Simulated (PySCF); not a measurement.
## Run report: C3H8F3PSi2, NMR shielding calculation

The run: NMR shielding calculation of C3H8F3PSi2. Method and program: GIAO PBE0/pcSseg-1 NMR shielding, non-relativistic, gas phase (PySCF 2.14.0).

The geometry comes from this level: PBE0-D3(BJ)/def2-SVP. Figures and captions count atoms from 1; the log counts them from 0 in places.

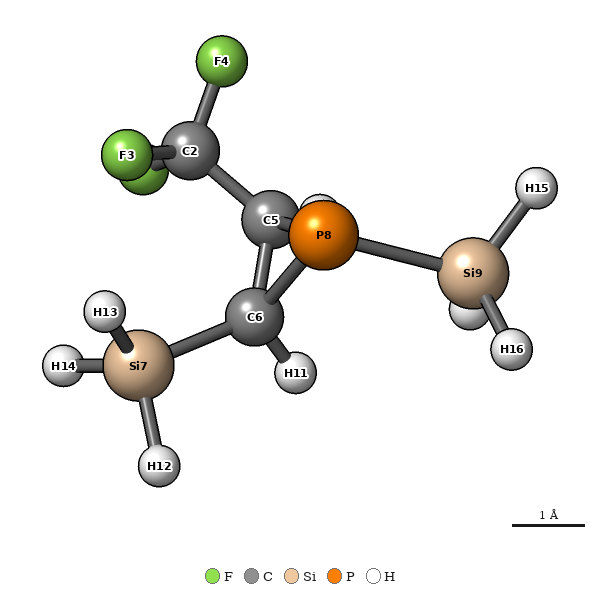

Figure 1. The structure as given in the input (ball-and-stick view, seen at a tilt; atoms are numbered from 1 in the order of the input).

### Input
```
{"job": {"kind": "nmr", "xc": "PBE0", "basis": "pcSseg-1"}, "charge": 0, "multiplicity": 1}
F     -2.500818     1.166146    -1.006824
C     -1.623743     1.354767    -0.013213
F     -2.164457     0.830872     1.093829
F     -1.508362     2.668827     0.171026
C     -0.300315     0.731897    -0.347190
C     -0.058107    -0.730710    -0.152083
Si    -1.243224    -1.976111     0.633854
P      0.908139     0.374370     1.023583
Si     2.799943     0.617534    -0.209332
H      0.091994     1.169672    -1.271945
H      0.513565    -1.190527    -0.968846
H     -0.549603    -3.296773     0.552433
H     -1.524701    -1.657768     2.060254
H     -2.520923    -2.051922    -0.136623
H      3.391324     1.970616     0.015490
H      3.788784    -0.418198     0.216292
H      2.480752     0.439091    -1.661574
```

The first line tells a small driver script what to run in PySCF; the rest is the geometry in Å.

Launched with:
```bash
OMP_NUM_THREADS=1 python <driver script> task.json out
```

### Output
```
coarse grid: 16352 points
cycle   1  E = -1337.9239036715  dE =  1.064e+00  |g| = 8.592e-01  |ddm| = 3.823e+00
cycle   2  E = -1337.8118118230  dE =  1.121e-01  |g| = 1.243e+00  |ddm| = 1.053e+00
cycle   3  E = -1338.0482822877  dE = -2.365e-01  |g| = 6.088e-02  |ddm| = 6.355e-01
cycle   4  E = -1338.0486700232  dE = -3.877e-04  |g| = 4.117e-02  |ddm| = 9.833e-02
cycle   5  E = -1338.0490622837  dE = -3.923e-04  |g| = 9.074e-03  |ddm| = 4.855e-02
cycle   6  E = -1338.0490811649  dE = -1.888e-05  |g| = 2.994e-03  |ddm| = 1.512e-02
cycle   7  E = -1338.0490834644  dE = -2.299e-06  |g| = 8.934e-04  |ddm| = 4.583e-03
final grid: 147192 points
cycle   8  E = -1338.1207578607  dE = -4.687e-05  |g| = 6.413e-03  |ddm| = 3.323e-02
cycle   9  E = -1338.1207436779  dE =  1.418e-05  |g| = 1.011e-02  |ddm| = 1.464e-02
cycle  10  E = -1338.1207671510  dE = -2.347e-05  |g| = 7.519e-04  |ddm| = 1.019e-02
cycle  11  E = -1338.1207672868  dE = -1.358e-07  |g| = 3.143e-04  |ddm| = 1.453e-03
cycle  12  E = -1338.1207673090  dE = -2.226e-08  |g| = 1.076e-04  |ddm| = 3.486e-04
cycle  13  E = -1338.1207673110  dE = -1.966e-09  |g| = 1.805e-05  |ddm| = 9.150e-05
cycle  14  E = -1338.1207673110  dE = -6.094e-11  |g| = 5.738e-06  |ddm| = 2.276e-05
```

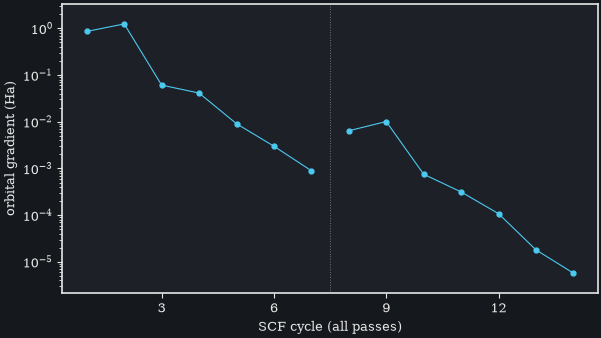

Figure 2. Convergence of the self-consistent field: orbital gradient against the SCF cycle. The dotted line marks the change from a coarse to the final integration grid. The first 7 cycles use a coarse grid, the final grid takes over at cycle 8, and the field converges after 14 cycles in all.

```
converged SCF energy = -1338.1207673110

GIAO shielding tensors (ppm)
atom      isotropic    diamagn.    paramagn.     s11        s22        s33       span
  0 F      247.271     472.976    -225.705    159.062    247.429    335.323    176.261
  1 C       52.338     243.346    -191.008     44.505     51.459     61.051     16.546
  2 F      266.036     475.984    -209.948    186.083    274.191    337.834    151.750
  3 F      249.855     471.263    -221.408    166.030    246.558    336.977    170.948
  4 C      152.001     258.794    -106.793    118.272    146.008    191.723     73.451
  5 C      179.037     260.768     -81.731    146.856    185.860    204.395     57.539
  6 Si     409.926     879.070    -469.144    369.285    401.673    458.822     89.537
  7 P      617.183     967.444    -350.261    372.504    546.525    932.521    560.016
  8 Si     395.131     880.111    -484.981    324.601    398.368    462.423    137.822
  9 H       29.183      33.366      -4.182     22.342     28.678     36.531     14.189
 10 H       30.572      34.027      -3.455     23.344     27.902     40.471     17.127
 11 H       26.993      28.150      -1.157     23.403     24.634     32.942      9.539
 12 H       27.333      28.261      -0.928     23.600     25.948     32.451      8.852
 13 H       26.864      28.043      -1.180     22.619     25.225     32.747     10.128
 14 H       27.022      28.481      -1.460     23.381     24.329     33.354      9.974
 15 H       27.169      28.694      -1.525     23.493     24.681     33.333      9.840
 16 H       28.162      29.808      -1.646     24.158     26.893     33.434      9.277
```

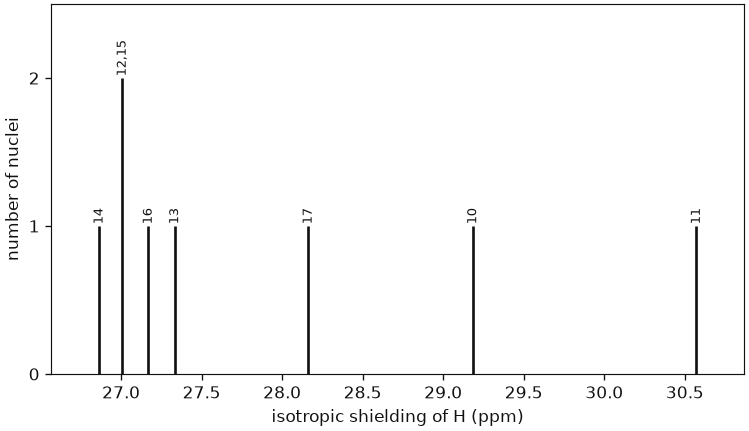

Figure 3. Isotropic shieldings of the hydrogen nuclei in this fixed geometry, labelled by atom number; shielding grows to the right, so chemical shift grows to the left. The least shielded is H14 (26.9 ppm), the most shielded H11 (30.6 ppm).

### Key numbers

| quantity | value |
| --- | --- |
| outcome | converged |
| total energy | −1338.120767 hartree |
| HOMO | −7.70 eV |
| LUMO | −0.70 eV |
| dipole moment | 2.58 D |
| isotropic shielding, F | 247.3 to 266.0 ppm |
| isotropic shielding, C | 52.3 to 179.0 ppm |
| isotropic shielding, Si | 395.1 to 409.9 ppm |
| isotropic shielding, P | 617.2 ppm |
| isotropic shielding, H | 26.9 to 30.6 ppm |
| hardware | 1 CPU thread, shared host |
| wall time | 38 s |
| peak memory | 0.97 GiB |

Hardware used: one thread of Arm Neoverse V2. The machine was shared with other jobs.
